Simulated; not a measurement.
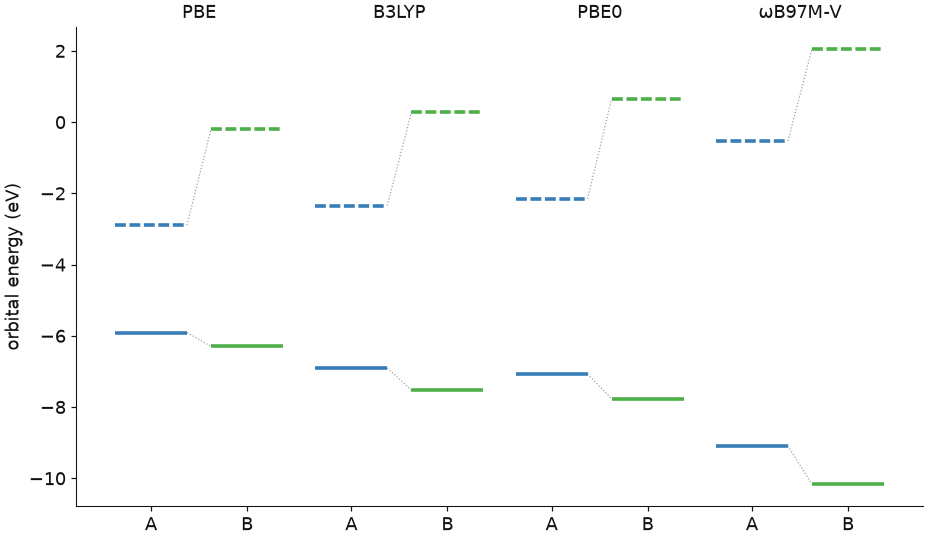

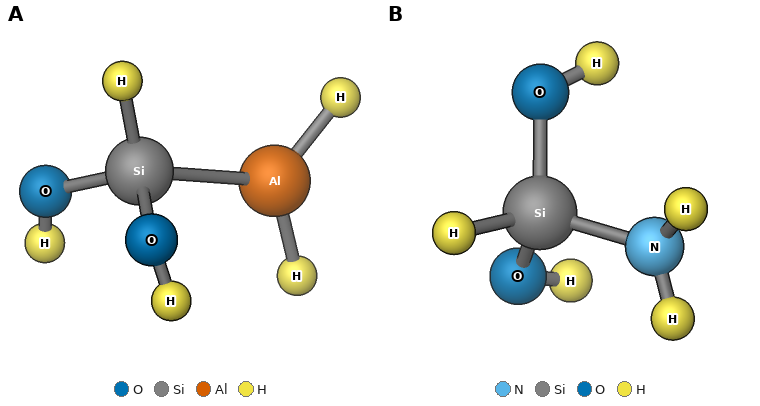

One change: A, AlSiH₅O₂ (SMILES O[SiH](O)[AlH2]), becomes B, SiNH₅O₂ (SMILES N[SiH](O)O). AlH₂ on Si is replaced by NH₂. HOMO (solid) and LUMO (dashed) computed in def2-TZVPP at PBE0-D4/def2-TZVP geometries, both minima by their frequencies, gas phase. Empty levels above zero depend strongly on the basis.

Question: What does the change do to HOMO and LUMO?

Answer: PBE: the HOMO falls by 0.38 eV, the LUMO rises by 2.70 eV, and the separation goes from 3.02 to 6.11 eV. B3LYP: the HOMO falls by 0.63 eV, the LUMO rises by 2.62 eV, and the separation goes from 4.56 to 7.80 eV. PBE0: the HOMO falls by 0.69 eV, the LUMO rises by 2.81 eV, and the separation goes from 4.92 to 8.43 eV. ωB97M-V: the HOMO falls by 1.07 eV, the LUMO rises by 2.57 eV, and the separation goes from 8.57 to 12.21 eV.

Question: Do the functionals agree on the effect?

Answer: They agree on the direction for both levels; the HOMO shift lies between −1.07 and −0.38 eV and the LUMO shift between 2.57 and 2.81 eV, while the separations themselves differ by up to 6.1 eV between functionals.
